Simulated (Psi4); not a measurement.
## Run report: BBrCl2, single-point calculation

BBrCl2, computed with PBE0/def2-SVPD, RKS (Psi4 1.11).

The geometry comes from this level: PBE0-D4/def2-TZVP.

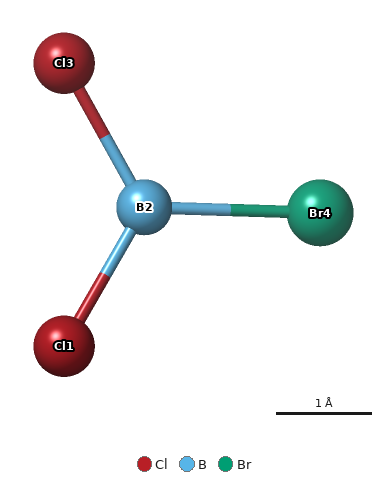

Figure 1. The structure as given in the input (ball-and-stick view, seen at an oblique angle; atoms are numbered from 1 in the order of the input).

Results in brief:

- outcome: converged
- total energy: −3518.288915 hartree
- basis functions: 115
- HOMO: −8.72 eV
- LUMO: −1.98 eV
- dipole moment: 0.04 D
- hardware: 1 thread of AMD EPYC 7571, 64 GiB of memory available, shared host
- wall time: 11 s
- peak memory: 0.53 GiB

The input (bbrcl2.py):
```python
import psi4

psi4.set_memory(1600000000)
psi4.set_num_threads(1)
psi4.core.set_output_file('run.log', False)

mol = psi4.geometry("""
0 1
Cl     0.582100     0.666000     1.510800
B      0.037200    -0.038100     0.022100
Cl     0.444300    -1.679200    -0.365600
Br    -1.008100     0.991100    -1.187600
units angstrom
symmetry c1
""")

psi4.set_options({
    'basis': 'def2-SVPD',
    'scf_type': 'df',
    'guess': 'sapgau',
})

e_tot, wfn = psi4.energy("pbe0", return_wfn=True)
print(f'total energy {e_tot:.8f} hartree = {e_tot * 27.211386:.5f} eV')
for k, v in sorted(psi4.core.scalar_variables().items()):
    print(f'{k:45s} {v:18.10f}')
```

Command:
```bash
python bbrcl2.py
```

The program's output:
```
=> Loading Basis Set <=

    Name: DEF2-SVPD
    Role: ORBITAL
    Keyword: BASIS

         ---------------------------------------------------------
                                   SCF
                              RKS Reference
                        1 Threads,   1525 MiB Core
         ---------------------------------------------------------

  ==> Geometry <==

    Molecular point group: c1
    Full point group: C1

    Geometry (in Angstrom), charge = 0, multiplicity = 1:

       Center              X                  Y                   Z               Mass
    ------------   -----------------  -----------------  -----------------  -----------------
         CL           0.852677708277     0.400989046920     1.845042426855    34.968852682000
         B            0.307777708277    -0.303110953080     0.356342426855    11.009305360000
         CL           0.714877708277    -1.944210953080    -0.031357573145    34.968852682000
         BR          -0.737522291723     0.726089046920    -0.853357573145    78.918337600000

  Running in c1 symmetry.

  Rotational constants: A =      0.10666  B =      0.05862  C =      0.03783 [cm^-1]
  Rotational constants: A =   3197.46356  B =   1757.39795  C =   1134.08133 [MHz]
  Nuclear repulsion =  351.409229119585689

  Charge       = 0
  Multiplicity = 1
  Electrons    = 74
  Nalpha       = 37
  Nbeta        = 37

  ==> Algorithm <==

  SCF Algorithm Type is DF.
  DIIS enabled.
  MOM disabled.
  Fractional occupation disabled.
  Guess Type is SAPGAU.
  Energy threshold   = 1.00e-06
  Density threshold  = 1.00e-06
  Integral threshold = 1.00e-12

  ==> Primary Basis <==

  Basis Set: DEF2-SVPD
    Blend: DEF2-SVPD
    Number of shells: 45
    Number of basis functions: 115
    Number of Cartesian functions: 125
    Spherical Harmonics?: true
    Max angular momentum: 2

  ==> DFT Potential <==

   => LibXC <=

    Version 7.1.2

   => Composite Functional: PBE0 <=

    PBE0 Hyb-GGA Exchange-Correlation Functional

    Deriv               =              1
    GGA                 =           TRUE
    Meta                =          FALSE

    Exchange Hybrid     =           TRUE
    MP2 Hybrid          =          FALSE

   => Exchange Functionals <=

    0.7500   Perdew, Burke & Ernzerhof

   => Exact (HF) Exchange <=

    0.2500               HF

   => Correlation Functionals <=

    1.0000   Perdew, Burke & Ernzerhof

   => LibXC Density Thresholds  <==

    XC_HYB_GGA_XC_PBEH:  1.00E-15

   => Molecular Quadrature <=

    Radial Scheme          =       TREUTLER
    Pruning Scheme         =           NONE
    Nuclear Scheme         =       TREUTLER

    Blocking Scheme        =         OCTREE
    BS radius alpha        =              1
    Pruning alpha          =              1
    Radial Points          =             75
    Spherical Points       =            302
    Total Points           =          86919
    Total Blocks           =            756
    Max Points             =            255
    Max Functions          =            108
    Weights Tolerance      =       1.00E-15

   => Loading Basis Set <=

    Name: (DEF2-SVPD AUX)
    Role: JKFIT
    Keyword: DF_BASIS_SCF

   => Loading Basis Set <=

    Name: SAP_HELFEM_LARGE
    Role: ORBITAL
    Keyword: SAPGAU_BASIS

  ==> Integral Setup <==

  DFHelper Memory: AOs need 0.063 GiB; user supplied 0.895 GiB.
  SCF_SUBTYPE=INCORE selected. In-core MEM_DF algorithm will be used.
  Using in-core AOs.

  ==> MemDFJK: Density-Fitted J/K Matrices <==

    J tasked:                   Yes
    K tasked:                   Yes
    wK tasked:                   No
    Memory [MiB]:               915
    Algorithm:                 Core
    Schwarz Cutoff:           1E-12
    Mask sparsity (%):       2.8885
    Fitting Condition:        1E-10

   => Auxiliary Basis Set <=

  Basis Set: (DEF2-SVPD AUX)
    Blend: DEF2-UNIVERSAL-JKFIT
    Number of shells: 161
    Number of basis functions: 597
    Number of Cartesian functions: 770
    Spherical Harmonics?: true
    Max angular momentum: 5

  Cached 100.0% of DFT collocation blocks in 0.223 [GiB].

  Minimum eigenvalue in the overlap matrix is 5.4272254027E-04.
  Reciprocal condition number of the overlap matrix is 7.7210494185E-05.
    Using symmetric orthogonalization.

  ==> Pre-Iterations <==

   -------------------------------------------------------
    Irrep   Nso     Nmo     Nalpha   Nbeta   Ndocc  Nsocc
   -------------------------------------------------------
     A        115     115      37      37      37       0
   -------------------------------------------------------
    Total     115     115      37      37      37       0
   -------------------------------------------------------

  ==> Iterations <==

                           Total Energy        Delta E     RMS |[F,P]|

   @DF-RKS iter   1: -3516.80757061962595   -3.51681e+03   1.45632e-02 DIIS/ADIIS
   @DF-RKS iter   2: -3515.81953012701842    9.88040e-01   1.63983e-02 DIIS/ADIIS
   @DF-RKS iter   3: -3518.27524922958173   -2.45572e+00   1.28679e-03 DIIS/ADIIS
   @DF-RKS iter   4: -3518.28572323364915   -1.04740e-02   7.24018e-04 DIIS/ADIIS
   @DF-RKS iter   5: -3518.28871440589592   -2.99117e-03   2.12899e-04 DIIS/ADIIS
   @DF-RKS iter   6: -3518.28890928172086   -1.94876e-04   2.77972e-05 DIIS
   @DF-RKS iter   7: -3518.28891408190430   -4.80018e-06   9.10629e-06 DIIS
   @DF-RKS iter   8: -3518.28891475202499   -6.70121e-07   2.00295e-06 DIIS
   @DF-RKS iter   9: -3518.28891478927835   -3.72534e-08   5.69254e-07 DIIS
  Energy and wave function converged.

  ==> Post-Iterations <==

   Electrons on quadrature grid:
      Ntotal   =   73.9999969768 ; deviation = -3.023e-06

    Orbital Energies [Eh]
    ---------------------

    Doubly Occupied:

       1A   -483.224825     2A   -101.722584     3A   -101.722550
       4A    -62.656673     5A    -56.445967     6A    -56.444122
       7A    -56.443387     8A     -9.571342     9A     -9.571316
      10A     -8.801380    11A     -7.310378    12A     -7.310353
      13A     -7.305236    14A     -7.305217    15A     -7.303232
      16A     -7.303211    17A     -6.944327    18A     -6.613135
      19A     -6.606081    20A     -6.603585    21A     -2.699558
      22A     -2.697753    23A     -2.695783    24A     -2.690081
      25A     -2.689936    26A     -0.918005    27A     -0.877684
      28A     -0.826327    29A     -0.546238    30A     -0.477110
      31A     -0.462779    32A     -0.425199    33A     -0.367836
      34A     -0.365024    35A     -0.361355    36A     -0.339947
      37A     -0.320492

    Virtual:

      38A     -0.072802    39A     -0.004065    40A      0.026673
      41A      0.042681    42A      0.047006    43A      0.057720
      44A      0.059279    45A      0.062821    46A      0.080908
      47A      0.088116    48A      0.096127    49A      0.123942
      50A      0.132207    51A      0.136618    52A      0.138919
      53A      0.141819    54A      0.145150    55A      0.149377
      56A      0.151462    57A      0.206986    58A      0.215491
      59A      0.231681    60A      0.255402    61A      0.263431
      62A      0.267935    63A      0.278462    64A      0.305118
      65A      0.309364    66A      0.329133    67A      0.339524
      68A      0.343379    69A      0.352235    70A      0.353196
      71A      0.359456    72A      0.361632    73A      0.402947
      74A      0.418919    75A      0.418941    76A      0.495550
      77A      0.554596    78A      0.600544    79A      0.686557
      80A      0.705570    81A      0.710357    82A      0.718226
      83A      0.762095    84A      0.808443    85A      0.863509
      86A      0.885206    87A      0.887068    88A      0.908750
      89A      0.909783    90A      0.941405    91A      0.952796
      92A      0.966902    93A      0.970337    94A      0.986817
      95A      0.990660    96A      1.018646    97A      1.038509
      98A      1.077734    99A      1.174948   100A      1.193676
     101A      1.207158   102A      1.246246   103A      1.274263
     104A      1.287343   105A      1.335997   106A      1.412857
     107A      1.554560   108A      1.627895   109A      1.683062
     110A      1.707029   111A      3.564067   112A      3.569388
     113A      3.605496   114A      3.654333   115A      3.769530

    Final Occupation by Irrep:
              A
    DOCC [    37 ]
    NA   [    37 ]
    NB   [    37 ]

  @DF-RKS Final Energy: -3518.28891478927835

   => Energetics <=

    Nuclear Repulsion Energy =            351.4092291195856887
    One-Electron Energy =               -5585.3671539928482161
    Two-Electron Energy =                1829.7994320381963007
    DFT Exchange-Correlation Energy =    -114.1304219542120819
    Empirical Dispersion Energy =           0.0000000000000000
    VV10 Nonlocal Energy =                  0.0000000000000000
    Total Energy =                      -3518.2889147892783512

Computation Completed

Properties will be evaluated at   0.000000,   0.000000,   0.000000 [a0]

Properties computed using the SCF density matrix

 Multipole Moments:

 ------------------------------------------------------------------------------------
     Multipole            Electronic (a.u.)      Nuclear  (a.u.)        Total (a.u.)
 ------------------------------------------------------------------------------------

 L = 1.  Multiply by 2.5417464519 to convert [e a0] to [Debye]
 Dipole X            :         -4.4953137            4.4863051           -0.0090086
 Dipole Y            :          4.4256685           -4.4166878            0.0089807
 Dipole Z            :         -5.2010175            5.1907745           -0.0102429
 Magnitude           :                                                    0.0163318

 ------------------------------------------------------------------------------------

	total time  =          9 seconds =       0.15 minutes
```

Standard output:
```
total energy -3518.28891479 hartree = -95737.51772 eV
CURRENT ENERGY                                  -3518.2889147893
CURRENT REFERENCE ENERGY                        -3518.2889147893
DD SOLVATION ENERGY                                 0.0000000000
DFT FUNCTIONAL TOTAL ENERGY                     -3518.2889147893
DFT TOTAL ENERGY                                -3518.2889147893
DFT VV10 ENERGY                                     0.0000000000
DFT XC ENERGY                                    -114.1304219542
GRID ELECTRONS ALPHA                               36.9999984884
GRID ELECTRONS BETA                                36.9999984884
GRID ELECTRONS TOTAL                               73.9999969768
NUCLEAR REPULSION ENERGY                          351.4092291196
ONE-ELECTRON ENERGY                             -5585.3671539928
PCM POLARIZATION ENERGY                             0.0000000000
PE ENERGY                                           0.0000000000
SCF ITERATION ENERGY                            -3518.2889147893
SCF ITERATIONS                                      9.0000000000
SCF TOTAL ENERGY                                -3518.2889147893
TWO-ELECTRON ENERGY                              1829.7994320382
XC GRID RADIAL POINTS                              75.0000000000
XC GRID SPHERICAL POINTS                          302.0000000000
XC GRID TOTAL POINTS                            86919.0000000000
```

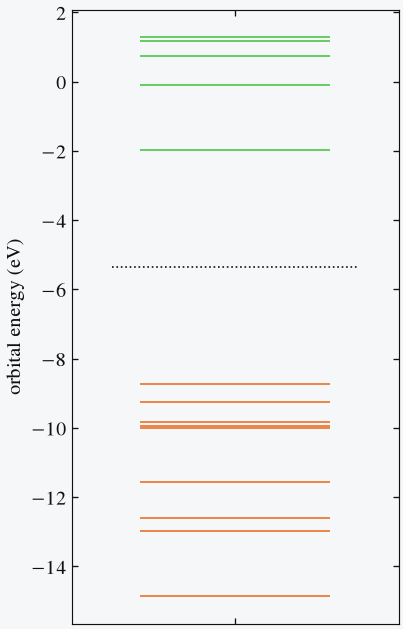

Figure 2. Orbital energies near the frontier; the dotted line parts filled from empty levels, and levels within 0.02 eV of each other stand side by side. Highest filled −8.72 eV, lowest empty −1.98 eV, 6.74 eV apart.
